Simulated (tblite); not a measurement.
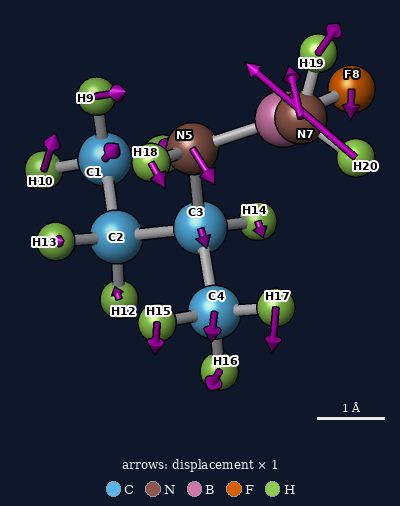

A relaxation of C4H12BFN2. The starting structure is drawn; purple arrows show the displacements, at their true length. The two geometries are superimposed by the best rigid fit.

A ball-and-stick model, seen from a free direction.

These are results of tblite, GFN2-xTB geometry optimisation, gas phase, not measurements. 

What did the optimiser do to the structure, and how much energy did it gain?

After 124 geometry steps the energy has fallen by 1.619 eV. The largest move after the best rigid fit is that of an H atom, 2.22 Å. Largest moves by element: H 2.22 Å, N 0.97 Å, C 0.54 Å, F 0.50 Å, B 0.13 Å. Near-neighbour distances that change, for instance: B–N 1.536 → 1.400 Å, B–F 1.442 → 1.350 Å, H–N 1.043 → 1.003 Å, C–H 1.132 → 1.093 Å. Among the angles between lasting bonds that change: B–N–H 107.4° → 124.5°, C–N–B 111.4° → 126.9°, B–N–H 107.4° → 121.4°. The run took 0.67 s on 1 thread of Arm Neoverse V2 (shared host).
